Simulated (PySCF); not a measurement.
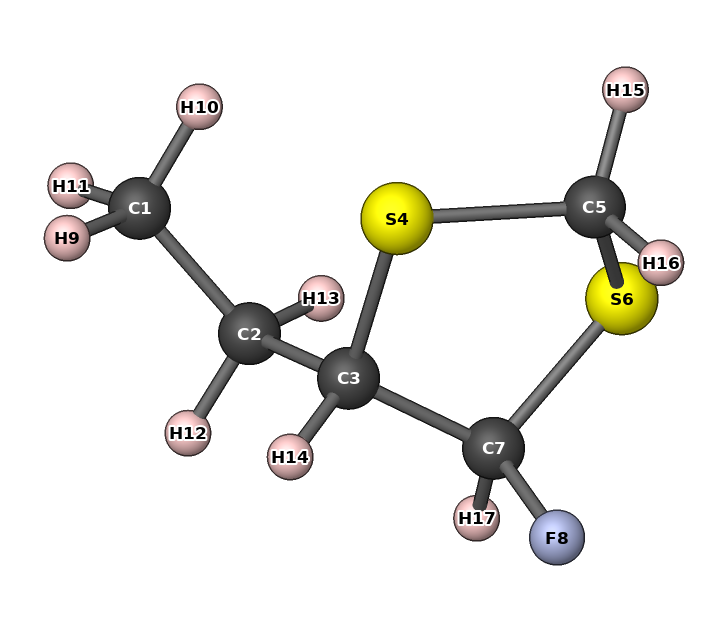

The questions are on isotropic NMR shieldings of the S atoms. Geometry: an image of a reaction path computed with GFN2-xTB, not a minimum. Level of theory: GIAO PBE0/pcSseg-1 NMR shielding, non-relativistic, gas phase (PySCF 2.14.0).

List the isotropic NMR shieldings of the S atoms.

```
atom  σ (ppm)
  S4    464.7
  S6    392.4
```

The PBE0/pcSseg-1 NMR shielding run behind this (17 atoms in its input) took 30 s of wall time on one thread of Arm Neoverse V2, with a peak memory of 0.94 GiB. The host was shared, so the time is rough.
